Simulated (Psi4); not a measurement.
# One shape, several levels: CH3LiS (SMILES [Li][S]C)

We compute a comparison of 5 runs (PBE0/3-21G, PBE0/def2-SVP, A-CCSD(T)/6-31+G*, CCSD/6-31+G*) of CH3LiS. 

Program for the calculation: Psi4 1.11.

1 further run of the same task is left out (set aside as unsound or not needed).

### Step 1. The molecule

The species is CH3LiS (6 atoms), meant as a singlet with charge 0. As SMILES, `[Li][S]C`. The shape is that of a PBE0-D4/def2-TZVP optimisation.

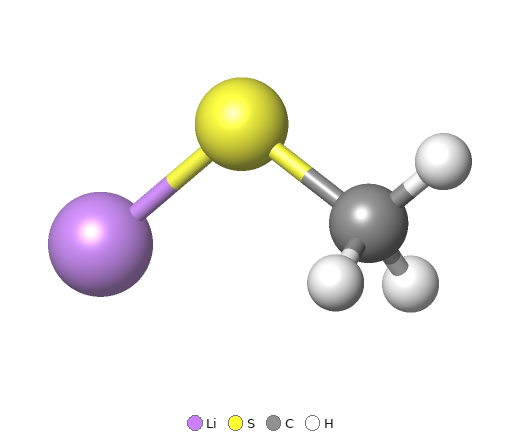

Viewed from a chosen angle; lithium purple, sulfur yellow, carbon grey, hydrogen white.

### Step 2. Energy and gradient at PBE0/3-21G (run 1)

input.in

```
memory 1600 MB

molecule m {
  Li    -0.494400    -2.350700     1.017300
  S     -1.086700    -0.738300    -0.248500
  C      0.207600     0.544000    -0.201600
  H      1.180800     0.155200    -0.507000
  H     -0.067000     1.338000    -0.897700
  H      0.301800     0.987700     0.791300
  symmetry c1
  no_reorient
  no_com
}

set reference rks
set puream true
set e_convergence 1e-09
set d_convergence 1e-08
set scf_type pk
set dft_radial_points 99
set dft_spherical_points 590

e, wfn = gradient("pbe0/3-21G", return_wfn=True)
```

The run is started by

```console
psi4 -n 1 input.in input.out
```

input.out:

```text
[...]
  Running in c1 symmetry.
[...]
  Nuclear repulsion =   64.113171438526038
[...]
  Multiplicity = 1
[...]
  Nalpha       = 14
  Nbeta        = 14
[...]
    Number of basis functions: 37
[...]
   @RKS iter   1:  -443.05275107553717   -3.13607e-01   1.29951e-02 ADIIS/DIIS
[...]
   @RKS iter  10:  -443.20127210771841   -1.44382e-11   8.21890e-09 DIIS
[...]
    Orbital Energies [Eh]
    ---------------------
    Doubly Occupied:
       1A    -88.308127     2A    -10.161644     3A     -7.856442
       4A     -5.799394     5A     -5.791313     6A     -5.789663
       7A     -2.024670     8A     -0.740612     9A     -0.580598
      10A     -0.403199    11A     -0.402392    12A     -0.322746
      13A     -0.204740    14A     -0.187483
[...]
  @RKS Final Energy:  -443.20127210771841
   => Energetics <=
    Nuclear Repulsion Energy =             64.1131714385260381
    One-Electron Energy =                -739.3182161489665987
    Two-Electron Energy =                 257.6215676534177419
    DFT Exchange-Correlation Energy =     -25.6177950506955838
    Empirical Dispersion Energy =           0.0000000000000000
    VV10 Nonlocal Energy =                  0.0000000000000000
    Total Energy =                       -443.2012721077184096
[...]
  -Total Gradient:
     Atom            X                  Y                   Z
    ------   -----------------  -----------------  -----------------
       1       -0.001859650389     0.008028729819    -0.005664350299
       2        0.020990988858     0.012416609413     0.005449923691
       3       -0.018275718480    -0.019580656117     0.000216959298
       4       -0.001506095789     0.000954473442     0.000775517962
       5        0.000362272871    -0.001174376107     0.000946676182
       6        0.000306059326    -0.000633854835    -0.001720445439
[...]
```

Run time: 5.7 s. Hardware: 1 thread of Intel Xeon 6975P-C (Granite Rapids), shared host; peak memory 0.53 GiB.

### Step 3. Energy and gradient at PBE0/def2-SVP (run 2)

input.json

```json
{
 "schema_name": "qcschema_input",
 "schema_version": 1,
 "molecule": {
  "schema_name": "qcschema_molecule",
  "schema_version": 2,
  "symbols": ["Li", "S", "C", "H", "H", "H"],
  "geometry": [-0.9342806, -4.4421792, 1.92241839, -2.05356538, -1.3951848, -0.46959694, 0.39230714, 1.02801101, -0.38096879, 2.23138861, 0.29328549, -0.95809115, -0.12661165, 2.52845355, -1.69640714, 0.57031934, 1.86648249, 1.49534028],
  "molecular_charge": 0,
  "molecular_multiplicity": 1,
  "fix_symmetry": "c1",
  "fix_com": true,
  "fix_orientation": true
 },
 "driver": "gradient",
 "model": {
  "method": "pbe0",
  "basis": "def2-SVP"
 },
 "keywords": {
  "puream": true,
  "e_convergence": 1e-09,
  "d_convergence": 1e-08,
  "scf_type": "pk",
  "dft_radial_points": 99,
  "dft_spherical_points": 590,
  "scf_properties": ["MAYER_INDICES", "WIBERG_LOWDIN_INDICES", "QUADRUPOLE"]
 }
}
```

The run is started by

```console
psi4 --qcschema input.json -n 1 --memory 1600MB
```

stdout:

```text
[...]
  Running in c1 symmetry.
[...]
  Nuclear repulsion =   64.113171495503835
[...]
  Multiplicity = 1
[...]
  Nalpha       = 14
  Nbeta        = 14
[...]
    Number of basis functions: 56
[...]
   @RKS iter   1:  -445.08906471387348   -3.20644e-01   9.95887e-03 ADIIS/DIIS
[...]
   @RKS iter  11:  -445.27640006818848   -2.33058e-12   2.46909e-09 DIIS
[...]
    Orbital Energies [Eh]
    ---------------------
    Doubly Occupied:
       1A    -88.902874     2A    -10.216131     3A     -7.903491
       4A     -5.846435     5A     -5.839470     6A     -5.838482
       7A     -2.029618     8A     -0.721859     9A     -0.569085
      10A     -0.395000    11A     -0.394272    12A     -0.315883
      13A     -0.198578    14A     -0.179503
[...]
  @RKS Final Energy:  -445.27640006818848
   => Energetics <=
    Nuclear Repulsion Energy =             64.1131714955038348
    One-Electron Energy =                -741.8714675746123248
    Two-Electron Energy =                 258.1562925272163511
    DFT Exchange-Correlation Energy =     -25.6743965162963264
    Empirical Dispersion Energy =           0.0000000000000000
    VV10 Nonlocal Energy =                  0.0000000000000000
    Total Energy =                       -445.2764000681884795
[...]
  -Total Gradient:
     Atom            X                  Y                   Z
    ------   -----------------  -----------------  -----------------
       1        0.000052146282     0.000363964182    -0.000173190916
       2        0.002180538521     0.001815978251     0.000259339062
       3        0.003917280273     0.004415702340    -0.000137413308
       4       -0.006071976858     0.001383890736     0.001727087395
       5        0.001071666215    -0.004772041896     0.003758578979
       6       -0.001156896047    -0.003212199088    -0.005436098557
[...]
```

The result, in JSON:

```text
{
 "driver": "gradient",
 "model": {
  "method": "pbe0",
  "basis": "def2-SVP"
 },
 "success": true,
 "return_result": [5.2146281615803036e-05, 0.0003639641823433709, -0.0001731909161407849, 0.00218053852053543, 0.00181597825139624, 0.00025933906157023234, 0.003917280272507678, 0.00441570234014764, -0.0001374133081810166, -0.006071976858239236, 0.0013838907356083507, 0.0017270873954286017, 0.0010716662147903372, -0.004772041895693524, 0.003758578979106364, -0.0011568960470050502, -0.003212199088259135, -0.005436098556640512],
 "properties": {
  "calcinfo_nbasis": 56,
  "calcinfo_nmo": 56,
  "calcinfo_nalpha": 14,
  "calcinfo_nbeta": 14,
  "calcinfo_natom": 6,
  "nuclear_repulsion_energy": 64.11317149550383,
  "return_energy": -445.2764000681885,
  "return_gradient": [5.2146281615803036e-05, 0.0003639641823433709, -0.0001731909161407849, 0.00218053852053543, 0.00181597825139624, 0.00025933906157023234, 0.003917280272507678, 0.00441570234014764, -0.0001374133081810166, -0.006071976858239236, 0.0013838907356083507, 0.0017270873954286017, 0.0010716662147903372, -0.004772041895693524, 0.003758578979106364, -0.0011568960470050502, -0.003212199088259135, -0.005436098556640512],
  "scf_one_electron_energy": -741.8714675746123,
  "scf_two_electron_energy": 258.15629252721635,
  "scf_xc_energy": -25.674396516296326,
  "scf_dipole_moment": [0.9161282655774201, -1.7536919276206184, 1.5362920473682768],
  "scf_total_energy": -445.2764000681885,
  "scf_total_gradient": [5.2146281615803036e-05, 0.0003639641823433709, -0.0001731909161407849, 0.00218053852053543, 0.00181597825139624, 0.00025933906157023234, 0.003917280272507678, 0.00441570234014764, -0.0001374133081810166, -0.006071976858239236, 0.0013838907356083507, 0.0017270873954286017, 0.0010716662147903372, -0.004772041895693524, 0.003758578979106364, -0.0011568960470050502, -0.003212199088259135, -0.005436098556640512],
  "scf_iterations": 11
 }
}
```

It took 7.8 s on 1 thread of Intel Xeon 6975P-C (Granite Rapids), shared host; peak memory 0.72 GiB.

Runs 3 to 4 aren't shown in full; the table further down has their settings and results.

### Step 4. A single-point energy at CCSD/6-31+G(d) (spherical functions) (run 5)

run.py

```python
import numpy as np
from ase.calculators.psi4 import Psi4
from ase import Atoms

mol = Atoms(['Li', 'S', 'C', 'H', 'H', 'H'], positions=[
    [-0.494400, -2.350700, 1.017300],
    [-1.086700, -0.738300, -0.248500],
    [0.207600, 0.544000, -0.201600],
    [1.180800, 0.155200, -0.507000],
    [-0.067000, 1.338000, -0.897700],
    [0.301800, 0.987700, 0.791300],
])
calc = Psi4(atoms=mol, method='ccsd', basis='6-31+G*', memory='1600MB', num_threads=1, charge=0, multiplicity=1, label='psi4-calc')
calc.psi4.set_options({'puream': True, 'e_convergence': 1e-09, 'd_convergence': 1e-08, 'scf_type': 'pk', 'num_frozen_docc': 6})
mol.calc = calc

print(f'energy: {mol.get_potential_energy():.6f} eV')
```

The run is started by

```console
python run.py
```

psi4-calc.dat:

```text
[...]
  Running in c1 symmetry.
[...]
  Nuclear repulsion =   64.113171438526038
[...]
  Multiplicity = 1
[...]
  Nalpha       = 14
  Nbeta        = 14
[...]
    Number of basis functions: 64
[...]
   @RHF iter   1:  -444.51233382052425   -6.30429e-01   5.19959e-03 DIIS/ADIIS
[...]
   @RHF iter  11:  -444.59879148870857   -2.19416e-11   9.12230e-09 DIIS
[...]
  @RHF Final Energy:  -444.59879148870857
   => Energetics <=
    Nuclear Repulsion Energy =             64.1131714385260381
    One-Electron Energy =                -741.7470995405246867
    Two-Electron Energy =                 233.0351366132900921
    Total Energy =                       -444.5987914887085708
[...]
 Multipole Moments:
 ------------------------------------------------------------------------------------
     Multipole            Electronic (a.u.)      Nuclear  (a.u.)        Total (a.u.)
 ------------------------------------------------------------------------------------
 L = 1.  Multiply by 2.5417464519 to convert [e a0] to [Debye]
 Dipole X            :         -1.8585395            2.9659823            1.1074428
 Dipole Y            :         -7.5312541            5.6436738           -1.8875803
 Dipole Z            :          3.1524960           -1.4244407            1.7280553
 Magnitude           :                                                    2.7884699
[...]
      * MP2 total energy                      = -444.862067177246388
[...]
      * CCSD total energy                     = -444.890903230320703
```

The script printed:

```text
energy: -12106.098107 eV
```

Wall time 8.1 s (1 thread of Intel Xeon 6975P-C (Granite Rapids), shared host); peak memory 0.32 GiB.

### Step 5. Overview of the runs

```
run                                                           level      task  integrals  energy (Eh)  HOMO energy (eV)  LUMO energy (eV)  HOMO–LUMO gap (eV)  wall time
  1                                                      PBE0/3-21G  gradient         pk  -443.201272             -5.10             -1.44                3.66      5.7 s
  2                                                   PBE0/def2-SVP  gradient         pk  -445.276400             -4.88             -1.24                3.65      7.8 s
  3  A-CCSD(T)/6-31+G* (ZORA, density fitting, Cartesian functions)    energy         df  -446.555823             -7.70             -0.36                7.35       20 s
  4        A-CCSD(T)/6-31+G* (density fitting, Cartesian functions)    energy         df  -444.902434             -7.71             -0.36                7.36       12 s
  5                              CCSD/6-31+G* (spherical functions)    energy         pk  -444.890903             -7.71             -0.36                7.36      8.1 s
```

### Step 6. Summary of results

```
                                          quantity          value
                               run 5: total energy  -444.89090 Eh
        run 5: HOMO energy (Hartree–Fock orbitals)       -7.71 eV
        run 5: LUMO energy (Hartree–Fock orbitals)       -0.36 eV
      run 5: HOMO–LUMO gap (Hartree–Fock orbitals)        7.36 eV
run 5: correlation energy (6 core orbitals frozen)     -292.1 mEh
                              run 5: T1 diagnostic          0.012
```

**Reading.** Some runs of one species differ in core potentials or relativity; totals across that change don't compare. All runs together took 54 s, the longest 20 s.
